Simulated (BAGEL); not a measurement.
# C2H2ClF (1-chloro-2-fluoroethene): levels of theory compared

Aim: a comparison of 3 runs (HF/STO-3G, HF/3-21G, HF/6-31G*) of C2H2ClF (1-chloro-2-fluoroethene). 

The results are computed with BAGEL 1.2.2.

## 1. The molecule

C2H2ClF: 6 atoms, total charge 0, spin state singlet. As SMILES, `F/C=C/Cl`. The C3–Cl4 distance was set to 3.760 Å, away from the relaxed value. At this shape a bond of the SMILES string is far longer than usual.

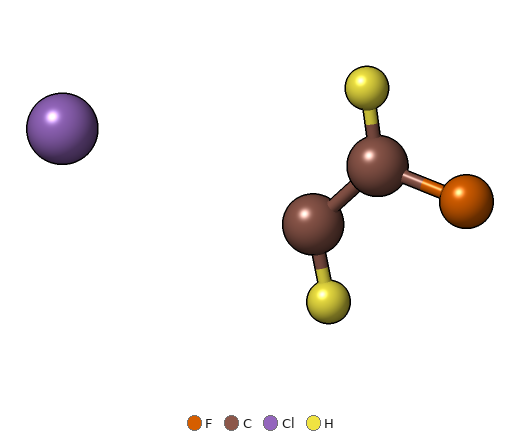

The structure, seen from a chosen angle (fluorine orange, carbon brown, chlorine purple, hydrogen yellow).

## 2. A single-point energy at HF/STO-3G (density fitting with qzvpp-jkfit) (run 1)

input.json reads:

```json
{ "bagel" : [

{
  "title" : "molecule",
  "basis" : "sto-3g",
  "df_basis" : "qzvpp-jkfit",
  "angstrom" : "true",
  "geometry" : [
    { "atom" : "F", "xyz" : [    3.497156,   -0.135111,    1.543043 ] },
    { "atom" : "C", "xyz" : [    2.367096,   -0.160681,    0.826293 ] },
    { "atom" : "C", "xyz" : [    1.220306,    0.214239,    1.366163 ] },
    { "atom" : "Cl", "xyz" : [   -1.988630,    0.166630,   -0.593510 ] },
    { "atom" : "H", "xyz" : [    2.518706,   -0.506981,   -0.184677 ] },
    { "atom" : "H", "xyz" : [    1.137096,    0.551749,    2.387303 ] }
  ]
},
{
  "title" : "hf"
},
{
  "title" : "print",
  "file" : "orbitals.molden",
  "orbitals" : "true"
}

]}
```

On the command line:

```
$ BAGEL_NUM_THREADS=1 BAGEL input.json > input.out
```

The log of the run:

```text
* using 1 threads per process

  ===============================================================
  ===============================================================

  *** Geometry ***

  { "atom" : "F", "xyz" : [      6.608667,     -0.255323,      2.915929 ] },
  { "atom" : "C", "xyz" : [      4.473163,     -0.303643,      1.561467 ] },
  { "atom" : "C", "xyz" : [      2.306044,      0.404853,      2.581674 ] },
  { "atom" : "Cl", "xyz" : [     -3.757966,      0.314885,     -1.121571 ] },
  { "atom" : "H", "xyz" : [      4.759665,     -0.958055,     -0.348989 ] },
  { "atom" : "H", "xyz" : [      2.148800,      1.042654,      4.511349 ] },

  Number of auxiliary basis functions:      391

  Since a DF basis is specified, we compute 2- and 3-index integrals:
    o Being stored without compression. Storage requirement is 0.002 GB

  Number of basis functions:       26
  Number of electrons      :       40

    * METHOD: MOLECULE                             0.10

  *** RHF ***

  === Nuclear Repulsion ===
   105.2408051158

      * DIIS with orbital gradients will be used.

  === RHF iteration (sto-3g) ===
      0       -628.05937467          0.01909697           0.01
      1       -627.63755549          0.02955898           0.01
      2       -628.10887024          0.01368124           0.01
[... 37 lines of this table left out ...]
     40       -628.22359484          0.00000001           0.01
    * SCF iteration converged.

    * Permanent dipole moment:
           (   -2.511277,     0.074045,    -1.181729) a.u.

    * METHOD: HF                                   0.47

    * METHOD: PRINT                                0.00

  ===============================================================
```

Wall time 0.68 s (1 thread of Arm Neoverse V1, shared host); peak memory 0.081 GiB.

## 3. A single-point energy at HF/3-21G (density fitting with qzvpp-jkfit) (run 2)

hf.json reads:

```json
{ "bagel": [

{
  "title": "molecule",
  "basis": "3-21g",
  "df_basis": "qzvpp-jkfit",
  "angstrom": "true",
  "geometry": [
    { "atom": "F", "xyz": [       3.497156,      -0.135111,       1.543043 ] },
    { "atom": "C", "xyz": [       2.367096,      -0.160681,       0.826293 ] },
    { "atom": "C", "xyz": [       1.220306,       0.214239,       1.366163 ] },
    { "atom": "Cl", "xyz": [      -1.988630,       0.166630,      -0.593510 ] },
    { "atom": "H", "xyz": [       2.518706,      -0.506981,      -0.184677 ] },
    { "atom": "H", "xyz": [       1.137096,       0.551749,       2.387303 ] }
  ]
},

{ "title": "hf" },

{ "title": "print", "file": "orbitals.molden", "orbitals": "true" }

]}
```

On the command line:

```
$ BAGEL_NUM_THREADS=1 BAGEL hf.json > hf.out
```

The log of the run:

```text
* using 1 threads per process

  ===============================================================
  ===============================================================

  *** Geometry ***

  { "atom" : "F", "xyz" : [      6.608667,     -0.255323,      2.915929 ] },
  { "atom" : "C", "xyz" : [      4.473163,     -0.303643,      1.561467 ] },
  { "atom" : "C", "xyz" : [      2.306044,      0.404853,      2.581674 ] },
  { "atom" : "Cl", "xyz" : [     -3.757966,      0.314885,     -1.121571 ] },
  { "atom" : "H", "xyz" : [      4.759665,     -0.958055,     -0.348989 ] },
  { "atom" : "H", "xyz" : [      2.148800,      1.042654,      4.511349 ] },

  Number of auxiliary basis functions:      391

  Since a DF basis is specified, we compute 2- and 3-index integrals:
    o Being stored without compression. Storage requirement is 0.006 GB

  Number of basis functions:       44
  Number of electrons      :       40

    * METHOD: MOLECULE                             0.10

  *** RHF ***

  === Nuclear Repulsion ===
   105.2408051158

      * DIIS with orbital gradients will be used.

  === RHF iteration (3-21g) ===
      0       -632.21371559          0.02374089           0.02
      1       -631.77976205          0.04110746           0.02
      2       -632.35277174          0.01163172           0.02
[... 19 lines of this table left out ...]
     22       -632.40047311          0.00000001           0.02
    * SCF iteration converged.

    * Permanent dipole moment:
           (   -2.741155,     0.101313,    -1.225187) a.u.

    * METHOD: HF                                   0.49

    * METHOD: PRINT                                0.01

  ===============================================================
```

Run time: 0.72 s. Hardware: 1 thread of Arm Neoverse V1, shared host; peak memory 0.081 GiB.

## 4. A single-point energy at HF/6-31G(d) (density fitting with qzvpp-jkfit, spherical functions) (run 3)

calc.json reads:

```json
{ "bagel": [

{
  "title": "molecule",
  "basis": "6-31gs.json",
  "df_basis": "qzvpp-jkfit",
  "angstrom": true,
  "geometry": [
    { "atom": "F", "xyz": [       3.497156,      -0.135111,       1.543043 ] },
    { "atom": "C", "xyz": [       2.367096,      -0.160681,       0.826293 ] },
    { "atom": "C", "xyz": [       1.220306,       0.214239,       1.366163 ] },
    { "atom": "Cl", "xyz": [      -1.988630,       0.166630,      -0.593510 ] },
    { "atom": "H", "xyz": [       2.518706,      -0.506981,      -0.184677 ] },
    { "atom": "H", "xyz": [       1.137096,       0.551749,       2.387303 ] }
  ]
},

{ "title": "hf" },

{ "title": "print", "file": "orbitals.molden", "orbitals": true }

]}
```

The basis set 6-31G* is read from a file made from the Basis Set Exchange's data (not shown).

On the command line:

```
$ BAGEL_NUM_THREADS=1 BAGEL calc.json > calc.out
```

The log of the run:

```text
* using 1 threads per process

  ===============================================================
  ===============================================================

  *** Geometry ***

  { "atom" : "F", "xyz" : [      6.608667,     -0.255323,      2.915929 ] },
  { "atom" : "C", "xyz" : [      4.473163,     -0.303643,      1.561467 ] },
  { "atom" : "C", "xyz" : [      2.306044,      0.404853,      2.581674 ] },
  { "atom" : "Cl", "xyz" : [     -3.757966,      0.314885,     -1.121571 ] },
  { "atom" : "H", "xyz" : [      4.759665,     -0.958055,     -0.348989 ] },
  { "atom" : "H", "xyz" : [      2.148800,      1.042654,      4.511349 ] },

  Number of auxiliary basis functions:      391

  Since a DF basis is specified, we compute 2- and 3-index integrals:
    o Being stored without compression. Storage requirement is 0.013 GB

  Number of basis functions:       64
  Number of electrons      :       40

    * METHOD: MOLECULE                             0.13

  *** RHF ***

  === Nuclear Repulsion ===
   105.2408051158

      * DIIS with orbital gradients will be used.

  === RHF iteration (6-31gs.json) ===
      0       -635.32794936          0.01946031           0.03
      1       -634.91220203          0.03072230           0.03
      2       -635.48152357          0.00883481           0.03
[... 19 lines of this table left out ...]
     22       -635.53141442          0.00000000           0.03
    * SCF iteration converged.

    * Permanent dipole moment:
           (   -2.985990,     0.104703,    -1.352461) a.u.

    * METHOD: HF                                   0.75

    * METHOD: PRINT                                0.01

  ===============================================================
```

It took 1 s on 1 thread of Arm Neoverse V1, shared host; peak memory 0.081 GiB.

## 5. Overview of the runs

```csv
run,level,energy (Eh),dipole moment (D),HOMO energy (eV),LUMO energy (eV),wall time
1,HF/STO-3G (density fitting with qzvpp-jkfit),-628.223595,7.06,-6.02,-1.42,0.68 s
2,HF/3-21G (density fitting with qzvpp-jkfit),-632.400473,7.64,-9.12,-3.83,0.72 s
3,"HF/6-31G* (density fitting with qzvpp-jkfit, spherical functions)",-635.531414,8.34,-9.12,-3.74,1 s
```

## 6. What came out

```
            quantity          value
 run 3: total energy  -635.53141 Eh
run 3: dipole moment         8.34 D
  run 3: HOMO energy       -9.12 eV
  run 3: LUMO energy       -3.74 eV
run 3: HOMO–LUMO gap        5.38 eV
```

In words: The dipole moment (its size) runs from 7.06 D (HF/STO-3G) to 8.34 D (HF/6-31G*). The HOMO–LUMO gap runs from 4.60 eV (HF/STO-3G) to 5.38 eV (HF/6-31G*). In run 1 the basis is minimal, so the values are rough. In runs 1, 2, 3 a closed-shell determinant meets a far-stretched bond, which it describes badly. All runs together took 2.4 s, the longest 1 s.
